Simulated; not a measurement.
Molecular dynamics, with input and output: Si₂AsH₉O (part 1 of 3)

System: Si₂AsH₉O.
Method: RKS PBE-D4/def2-SVP.

It belongs to a series of runs on one base structure; here: dynamics from the highest image of the converged band.

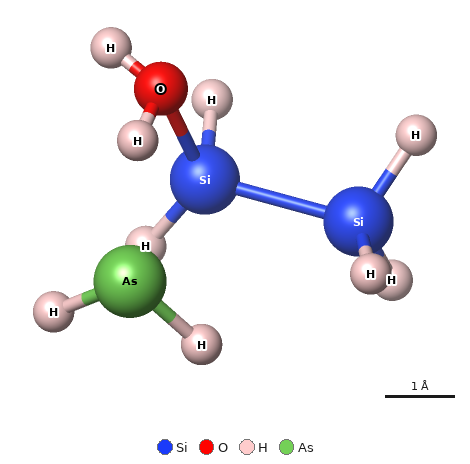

Figure 1. The starting structure (ball-and-stick view, seen at a tilt).

## Input file
```yaml
crystal:
  periodic: [false, false, false]
  atoms:
    - { symbol: Si, position_ang: [-0.052177, -0.654207, 0.576046] }
    - { symbol: O, position_ang: [1.796256, -0.086741, 0.800282] }
    - { symbol: H, position_ang: [-0.508744, -1.915107, -0.105053] }
    - { symbol: H, position_ang: [0.013202, -1.098312, 2.033326] }
    - { symbol: Si, position_ang: [-1.52827, 1.169552, 0.595098] }
    - { symbol: H, position_ang: [1.928165, 0.020812, -0.240401] }
    - { symbol: As, position_ang: [1.060114, -0.016173, -2.145535] }
    - { symbol: H, position_ang: [2.406017, -0.748228, 1.201525] }
    - { symbol: H, position_ang: [-1.370305, 2.071487, -0.595953] }
    - { symbol: H, position_ang: [-2.942122, 0.645495, 0.630212] }
    - { symbol: H, position_ang: [-1.288492, 1.969851, 1.848648] }
    - { symbol: H, position_ang: [-0.460656, 0.174773, -2.221959] }
    - { symbol: H, position_ang: [0.947011, -1.533302, -2.376236] }
basis:
  gaussian: { orbitals: def2-SVP }
hamiltonian:
  xc: pbe
  dispersion: d4
md:
  timestep: 0.5
  n_steps: 200
  ensemble: nve
  temperature: 100.0
  initial_velocities: maxwell_boltzmann
  seed: 10604
```

Machine: 4 threads of Arm Neoverse N1, 16 GiB of memory available, shared host.

Command:
```bash
dft run input.yaml --threads 4 --pin off --max-ram 5120MiB --backend cpu --events-out ev --progress --plain --runs-dir out
```

## Output
```
Engine: dft, aarch64-unknown-linux-gnu
Functional definition: PBE
  parameter kappa = 0.804
  parameter beta = 0.06672455060314922
  exchange = pbe_x(kappa = kappa, mu = beta*pi^2/3)
  correlation = pbe_c(beta = beta)
1420 factors; their error is unknown
mean field evaluation 1: about -78750.6884 eV, gradient 4.5e1 eV
mean field evaluation 2: about -78741.1596 eV, gradient 8.6e1 eV
mean field evaluation 4: about -78754.5886 eV, gradient 6.0e0 eV
mean field evaluation 8: about -78754.7408 eV, gradient 1.4e-1 eV
mean field evaluation 16: about -78754.6339 eV, gradient 2.8e-4 eV
mean field -78754.63386514 eV, -2894.1794127356 hartree, gradient 6.4e-5 eV, S^2 0.000000; 0 other end points of the search recorded, 0 dependent functions left out
the calculation of the forces begins
reference -78754.63390532 eV, -2894.1794142122 hartree; 39, 39 occupied and 88, 88 virtual orbitals, 1420 factors
md step     0: t =     0.00 fs  T =   100.0 K  F+E_penalty+E_count = -78754.95681743 eV  E_kin = 0.142186 eV  conserved = -78754.81463143 eV  (27 SCF iters)
these checks for a lower state are left out or cut short: starts, cluster_reference, orbital_swaps, neighbouring_geometries, increment
1420 factors; their error is unknown
mean field -78754.63125304 eV, -2894.1793167429 hartree, gradient 2.5e-5 eV, S^2 0.000000; 0 other end points of the search recorded, 0 dependent functions left out
the calculation of the forces begins
reference -78754.63129326 eV, -2894.1793182210 hartree; 39, 39 occupied and 88, 88 virtual orbitals, 1420 factors
md step     1: t =     0.50 fs  T =    98.2 K  F+E_penalty+E_count = -78754.95418625 eV  E_kin = 0.139576 eV  conserved = -78754.81461020 eV  (30 SCF iters)
[... from here on the SCF iterations and repeated set-up lines of each step are left out, up to the last step ...]
md step     2: t =     1.00 fs  T =    92.8 K  F+E_penalty+E_count = -78754.94646521 eV  E_kin = 0.131933 eV  conserved = -78754.81453203 eV  (30 SCF iters)
md step     3: t =     1.50 fs  T =    84.8 K  F+E_penalty+E_count = -78754.93492080 eV  E_kin = 0.120508 eV  conserved = -78754.81441260 eV  (30 SCF iters)
md step     4: t =     2.00 fs  T =    75.4 K  F+E_penalty+E_count = -78754.92146472 eV  E_kin = 0.107189 eV  conserved = -78754.81427598 eV  (30 SCF iters)
md step     5: t =     2.50 fs  T =    66.2 K  F+E_penalty+E_count = -78754.90827163 eV  E_kin = 0.094122 eV  conserved = -78754.81414933 eV  (30 SCF iters)
md step     6: t =     3.00 fs  T =    58.6 K  F+E_penalty+E_count = -78754.89734832 eV  E_kin = 0.083291 eV  conserved = -78754.81405761 eV  (30 SCF iters)
md step     7: t =     3.50 fs  T =    53.5 K  F+E_penalty+E_count = -78754.89014518 eV  E_kin = 0.076128 eV  conserved = -78754.81401760 eV  (23 SCF iters)
md step     8: t =     4.00 fs  T =    51.5 K  F+E_penalty+E_count = -78754.88729932 eV  E_kin = 0.073266 eV  conserved = -78754.81403318 eV  (23 SCF iters)
md step     9: t =     4.50 fs  T =    52.4 K  F+E_penalty+E_count = -78754.88857215 eV  E_kin = 0.074476 eV  conserved = -78754.81409586 eV  (30 SCF iters)
md step    10: t =     5.00 fs  T =    55.4 K  F+E_penalty+E_count = -78754.89298350 eV  E_kin = 0.078796 eV  conserved = -78754.81418763 eV  (30 SCF iters)
md step    11: t =     5.50 fs  T =    59.6 K  F+E_penalty+E_count = -78754.89908745 eV  E_kin = 0.084799 eV  conserved = -78754.81428863 eV  (30 SCF iters)
md step    12: t =     6.00 fs  T =    63.9 K  F+E_penalty+E_count = -78754.90528625 eV  E_kin = 0.090905 eV  conserved = -78754.81438150 eV  (30 SCF iters)
md step    13: t =     6.50 fs  T =    67.3 K  F+E_penalty+E_count = -78754.91009784 eV  E_kin = 0.095642 eV  conserved = -78754.81445547 eV  (30 SCF iters)
md step    14: t =     7.00 fs  T =    68.8 K  F+E_penalty+E_count = -78754.91233498 eV  E_kin = 0.097831 eV  conserved = -78754.81450448 eV  (30 SCF iters)
md step    15: t =     7.50 fs  T =    68.0 K  F+E_penalty+E_count = -78754.91122026 eV  E_kin = 0.096699 eV  conserved = -78754.81452125 eV  (30 SCF iters)
md step    16: t =     8.00 fs  T =    64.7 K  F+E_penalty+E_count = -78754.90649293 eV  E_kin = 0.091993 eV  conserved = -78754.81450023 eV  (30 SCF iters)
md step    17: t =     8.50 fs  T =    59.1 K  F+E_penalty+E_count = -78754.89850388 eV  E_kin = 0.084067 eV  conserved = -78754.81443653 eV  (30 SCF iters)
md step    18: t =     9.00 fs  T =    52.0 K  F+E_penalty+E_count = -78754.88826428 eV  E_kin = 0.073927 eV  conserved = -78754.81433750 eV  (28 SCF iters)
md step    19: t =     9.50 fs  T =    44.4 K  F+E_penalty+E_count = -78754.87734263 eV  E_kin = 0.063123 eV  conserved = -78754.81421980 eV  (30 SCF iters)
md step    20: t =    10.00 fs  T =    37.6 K  F+E_penalty+E_count = -78754.86759095 eV  E_kin = 0.053481 eV  conserved = -78754.81411012 eV  (30 SCF iters)
md step    21: t =    10.50 fs  T =    32.8 K  F+E_penalty+E_count = -78754.86073647 eV  E_kin = 0.046702 eV  conserved = -78754.81403418 eV  (23 SCF iters)
md step    22: t =    11.00 fs  T =    30.9 K  F+E_penalty+E_count = -78754.85798021 eV  E_kin = 0.043972 eV  conserved = -78754.81400813 eV  (23 SCF iters)
md step    23: t =    11.50 fs  T =    32.1 K  F+E_penalty+E_count = -78754.85973893 eV  E_kin = 0.045705 eV  conserved = -78754.81403433 eV  (23 SCF iters)
md step    24: t =    12.00 fs  T =    36.2 K  F+E_penalty+E_count = -78754.86560155 eV  E_kin = 0.051499 eV  conserved = -78754.81410281 eV  (30 SCF iters)
md step    25: t =    12.50 fs  T =    42.4 K  F+E_penalty+E_count = -78754.87448016 eV  E_kin = 0.060284 eV  conserved = -78754.81419650 eV  (30 SCF iters)
md step    26: t =    13.00 fs  T =    49.6 K  F+E_penalty+E_count = -78754.88487785 eV  E_kin = 0.070581 eV  conserved = -78754.81429666 eV  (30 SCF iters)
md step    27: t =    13.50 fs  T =    56.8 K  F+E_penalty+E_count = -78754.89519081 eV  E_kin = 0.080804 eV  conserved = -78754.81438650 eV  (30 SCF iters)
md step    28: t =    14.00 fs  T =    63.0 K  F+E_penalty+E_count = -78754.90398508 eV  E_kin = 0.089533 eV  conserved = -78754.81445223 eV  (30 SCF iters)
md step    29: t =    14.50 fs  T =    67.3 K  F+E_penalty+E_count = -78754.91021552 eV  E_kin = 0.095730 eV  conserved = -78754.81448581 eV  (30 SCF iters)
md step    30: t =    15.00 fs  T =    69.5 K  F+E_penalty+E_count = -78754.91335632 eV  E_kin = 0.098871 eV  conserved = -78754.81448497 eV  (30 SCF iters)
md step    31: t =    15.50 fs  T =    69.6 K  F+E_penalty+E_count = -78754.91343201 eV  E_kin = 0.098977 eV  conserved = -78754.81445529 eV  (30 SCF iters)
md step    32: t =    16.00 fs  T =    67.9 K  F+E_penalty+E_count = -78754.91094223 eV  E_kin = 0.096538 eV  conserved = -78754.81440387 eV  (30 SCF iters)
md step    33: t =    16.50 fs  T =    65.0 K  F+E_penalty+E_count = -78754.90672620 eV  E_kin = 0.092385 eV  conserved = -78754.81434152 eV  (30 SCF iters)
md step    34: t =    17.00 fs  T =    61.6 K  F+E_penalty+E_count = -78754.90179420 eV  E_kin = 0.087517 eV  conserved = -78754.81427768 eV  (30 SCF iters)
md step    35: t =    17.50 fs  T =    58.3 K  F+E_penalty+E_count = -78754.89717137 eV  E_kin = 0.082950 eV  conserved = -78754.81422098 eV  (29 SCF iters)
md step    36: t =    18.00 fs  T =    56.0 K  F+E_penalty+E_count = -78754.89375809 eV  E_kin = 0.079578 eV  conserved = -78754.81418050 eV  (30 SCF iters)
md step    37: t =    18.50 fs  T =    54.9 K  F+E_penalty+E_count = -78754.89219933 eV  E_kin = 0.078036 eV  conserved = -78754.81416317 eV  (30 SCF iters)
md step    38: t =    19.00 fs  T =    55.3 K  F+E_penalty+E_count = -78754.89277982 eV  E_kin = 0.078607 eV  conserved = -78754.81417303 eV  (28 SCF iters)
md step    39: t =    19.50 fs  T =    57.1 K  F+E_penalty+E_count = -78754.89537387 eV  E_kin = 0.081167 eV  conserved = -78754.81420660 eV  (30 SCF iters)
md step    40: t =    20.00 fs  T =    60.0 K  F+E_penalty+E_count = -78754.89949750 eV  E_kin = 0.085244 eV  conserved = -78754.81425336 eV  (30 SCF iters)
md step    41: t =    20.50 fs  T =    63.4 K  F+E_penalty+E_count = -78754.90446330 eV  E_kin = 0.090164 eV  conserved = -78754.81429933 eV  (30 SCF iters)
md step    42: t =    21.00 fs  T =    67.0 K  F+E_penalty+E_count = -78754.90958281 eV  E_kin = 0.095249 eV  conserved = -78754.81433407 eV  (30 SCF iters)
md step    43: t =    21.50 fs  T =    70.3 K  F+E_penalty+E_count = -78754.91431688 eV  E_kin = 0.099961 eV  conserved = -78754.81435620 eV  (30 SCF iters)
md step    44: t =    22.00 fs  T =    73.1 K  F+E_penalty+E_count = -78754.91829536 eV  E_kin = 0.103923 eV  conserved = -78754.81437250 eV  (30 SCF iters)
md step    45: t =    22.50 fs  T =    75.1 K  F+E_penalty+E_count = -78754.92121697 eV  E_kin = 0.106825 eV  conserved = -78754.81439228 eV  (30 SCF iters)
md step    46: t =    23.00 fs  T =    76.2 K  F+E_penalty+E_count = -78754.92272946 eV  E_kin = 0.108313 eV  conserved = -78754.81441691 eV  (30 SCF iters)
md step    47: t =    23.50 fs  T =    75.9 K  F+E_penalty+E_count = -78754.92242436 eV  E_kin = 0.107988 eV  conserved = -78754.81443605 eV  (30 SCF iters)
md step    48: t =    24.00 fs  T =    74.2 K  F+E_penalty+E_count = -78754.91999110 eV  E_kin = 0.105557 eV  conserved = -78754.81443396 eV  (30 SCF iters)
md step    49: t =    24.50 fs  T =    71.1 K  F+E_penalty+E_count = -78754.91544440 eV  E_kin = 0.101042 eV  conserved = -78754.81440227 eV  (30 SCF iters)
md step    50: t =    25.00 fs  T =    66.8 K  F+E_penalty+E_count = -78754.90926311 eV  E_kin = 0.094920 eV  conserved = -78754.81434352 eV  (30 SCF iters)
md step    51: t =    25.50 fs  T =    61.9 K  F+E_penalty+E_count = -78754.90235158 eV  E_kin = 0.088081 eV  conserved = -78754.81427029 eV  (30 SCF iters)
md step    52: t =    26.00 fs  T =    57.4 K  F+E_penalty+E_count = -78754.89584546 eV  E_kin = 0.081647 eV  conserved = -78754.81419835 eV  (30 SCF iters)
md step    53: t =    26.50 fs  T =    54.0 K  F+E_penalty+E_count = -78754.89087113 eV  E_kin = 0.076731 eV  conserved = -78754.81413982 eV  (30 SCF iters)
md step    54: t =    27.00 fs  T =    52.2 K  F+E_penalty+E_count = -78754.88835765 eV  E_kin = 0.074258 eV  conserved = -78754.81410011 eV  (30 SCF iters)
md step    55: t =    27.50 fs  T =    52.6 K  F+E_penalty+E_count = -78754.88893285 eV  E_kin = 0.074850 eV  conserved = -78754.81408320 eV  (30 SCF iters)
md step    56: t =    28.00 fs  T =    55.4 K  F+E_penalty+E_count = -78754.89286084 eV  E_kin = 0.078768 eV  conserved = -78754.81409316 eV  (30 SCF iters)
md step    57: t =    28.50 fs  T =    60.4 K  F+E_penalty+E_count = -78754.89998413 eV  E_kin = 0.085851 eV  conserved = -78754.81413280 eV  (28 SCF iters)
md step    58: t =    29.00 fs  T =    67.1 K  F+E_penalty+E_count = -78754.90967107 eV  E_kin = 0.095467 eV  conserved = -78754.81420431 eV  (30 SCF iters)
md step    59: t =    29.50 fs  T =    74.9 K  F+E_penalty+E_count = -78754.92079570 eV  E_kin = 0.106492 eV  conserved = -78754.81430384 eV  (30 SCF iters)
md step    60: t =    30.00 fs  T =    82.6 K  F+E_penalty+E_count = -78754.93181234 eV  E_kin = 0.117395 eV  conserved = -78754.81441771 eV  (30 SCF iters)
md step    61: t =    30.50 fs  T =    88.9 K  F+E_penalty+E_count = -78754.94097209 eV  E_kin = 0.126449 eV  conserved = -78754.81452340 eV  (30 SCF iters)
md step    62: t =    31.00 fs  T =    92.9 K  F+E_penalty+E_count = -78754.94668396 eV  E_kin = 0.132093 eV  conserved = -78754.81459145 eV  (30 SCF iters)
md step    63: t =    31.50 fs  T =    93.8 K  F+E_penalty+E_count = -78754.94797227 eV  E_kin = 0.133378 eV  conserved = -78754.81459410 eV  (30 SCF iters)
md step    64: t =    32.00 fs  T =    91.7 K  F+E_penalty+E_count = -78754.94489761 eV  E_kin = 0.130380 eV  conserved = -78754.81451725 eV  (30 SCF iters)
md step    65: t =    32.50 fs  T =    87.5 K  F+E_penalty+E_count = -78754.93875492 eV  E_kin = 0.124383 eV  conserved = -78754.81437182 eV  (30 SCF iters)
md step    66: t =    33.00 fs  T =    82.8 K  F+E_penalty+E_count = -78754.93187873 eV  E_kin = 0.117681 eV  conserved = -78754.81419797 eV  (30 SCF iters)
md step    67: t =    33.50 fs  T =    79.4 K  F+E_penalty+E_count = -78754.92701422 eV  E_kin = 0.112962 eV  conserved = -78754.81405199 eV  (30 SCF iters)
md step    68: t =    34.00 fs  T =    79.1 K  F+E_penalty+E_count = -78754.92644406 eV  E_kin = 0.112459 eV  conserved = -78754.81398462 eV  (30 SCF iters)
md step    69: t =    34.50 fs  T =    82.4 K  F+E_penalty+E_count = -78754.93122198 eV  E_kin = 0.117206 eV  conserved = -78754.81401613 eV  (30 SCF iters)
md step    70: t =    35.00 fs  T =    89.1 K  F+E_penalty+E_count = -78754.94086054 eV  E_kin = 0.126732 eV  conserved = -78754.81412892 eV  (30 SCF iters)
md step    71: t =    35.50 fs  T =    98.0 K  F+E_penalty+E_count = -78754.95358998 eV  E_kin = 0.139310 eV  conserved = -78754.81427979 eV  (30 SCF iters)
md step    72: t =    36.00 fs  T =   107.3 K  F+E_penalty+E_count = -78754.96702640 eV  E_kin = 0.152608 eV  conserved = -78754.81441869 eV  (30 SCF iters)
md step    73: t =    36.50 fs  T =   115.6 K  F+E_penalty+E_count = -78754.97894543 eV  E_kin = 0.164436 eV  conserved = -78754.81450922 eV  (30 SCF iters)
md step    74: t =    37.00 fs  T =   121.9 K  F+E_penalty+E_count = -78754.98786656 eV  E_kin = 0.173331 eV  conserved = -78754.81453545 eV  (30 SCF iters)
md step    75: t =    37.50 fs  T =   125.8 K  F+E_penalty+E_count = -78754.99330718 eV  E_kin = 0.178803 eV  conserved = -78754.81450419 eV  (30 SCF iters)
md step    76: t =    38.00 fs  T =   127.5 K  F+E_penalty+E_count = -78754.99569669 eV  E_kin = 0.181260 eV  conserved = -78754.81443667 eV  (28 SCF iters)
md step    77: t =    38.50 fs  T =   127.8 K  F+E_penalty+E_count = -78754.99605566 eV  E_kin = 0.181697 eV  conserved = -78754.81435837 eV  (30 SCF iters)
md step    78: t =    39.00 fs  T =   127.5 K  F+E_penalty+E_count = -78754.99558146 eV  E_kin = 0.181287 eV  conserved = -78754.81429450 eV  (30 SCF iters)
md step    79: t =    39.50 fs  T =   127.3 K  F+E_penalty+E_count = -78754.99525561 eV  E_kin = 0.180995 eV  conserved = -78754.81426108 eV  (30 SCF iters)
md step    80: t =    40.00 fs  T =   127.5 K  F+E_penalty+E_count = -78754.99558317 eV  E_kin = 0.181318 eV  conserved = -78754.81426541 eV  (30 SCF iters)
md step    81: t =    40.50 fs  T =   128.1 K  F+E_penalty+E_count = -78754.99650884 eV  E_kin = 0.182211 eV  conserved = -78754.81429759 eV  (29 SCF iters)
md step    82: t =    41.00 fs  T =   128.9 K  F+E_penalty+E_count = -78754.99756286 eV  E_kin = 0.183227 eV  conserved = -78754.81433609 eV  (30 SCF iters)
md step    83: t =    41.50 fs  T =   129.3 K  F+E_penalty+E_count = -78754.99820395 eV  E_kin = 0.183852 eV  conserved = -78754.81435151 eV  (30 SCF iters)
md step    84: t =    42.00 fs  T =   129.4 K  F+E_penalty+E_count = -78754.99827719 eV  E_kin = 0.183960 eV  conserved = -78754.81431764 eV  (30 SCF iters)
md step    85: t =    42.50 fs  T =   129.5 K  F+E_penalty+E_count = -78754.99840107 eV  E_kin = 0.184173 eV  conserved = -78754.81422825 eV  (30 SCF iters)
md step    86: t =    43.00 fs  T =   130.8 K  F+E_penalty+E_count = -78755.00003151 eV  E_kin = 0.185921 eV  conserved = -78754.81411078 eV  (30 SCF iters)
md step    87: t =    43.50 fs  T =   134.3 K  F+E_penalty+E_count = -78755.00501585 eV  E_kin = 0.190993 eV  conserved = -78754.81402237 eV  (30 SCF iters)
md step    88: t =    44.00 fs  T =   141.1 K  F+E_penalty+E_count = -78755.01470983 eV  E_kin = 0.200686 eV  conserved = -78754.81402352 eV  (30 SCF iters)
md step    89: t =    44.50 fs  T =   151.2 K  F+E_penalty+E_count = -78755.02907016 eV  E_kin = 0.214931 eV  conserved = -78754.81413915 eV  (30 SCF iters)
md step    90: t =    45.00 fs  T =   163.1 K  F+E_penalty+E_count = -78755.04629147 eV  E_kin = 0.231953 eV  conserved = -78754.81433822 eV  (30 SCF iters)
md step    91: t =    45.50 fs  T =   174.9 K  F+E_penalty+E_count = -78755.06329431 eV  E_kin = 0.248748 eV  conserved = -78754.81454589 eV  (30 SCF iters)
md step    92: t =    46.00 fs  T =   184.4 K  F+E_penalty+E_count = -78755.07686294 eV  E_kin = 0.262179 eV  conserved = -78754.81468441 eV  (30 SCF iters)
md step    93: t =    46.50 fs  T =   190.0 K  F+E_penalty+E_count = -78755.08484636 eV  E_kin = 0.270139 eV  conserved = -78754.81470695 eV  (30 SCF iters)
md step    94: t =    47.00 fs  T =   191.5 K  F+E_penalty+E_count = -78755.08688853 eV  E_kin = 0.272274 eV  conserved = -78754.81461403 eV  (30 SCF iters)
```

The PBE-D4/def2-SVP dynamics run behind this (13 atoms in its input) took 7.6 min on 4 threads of Arm Neoverse N1. The machine was shared, and the program was a development build.
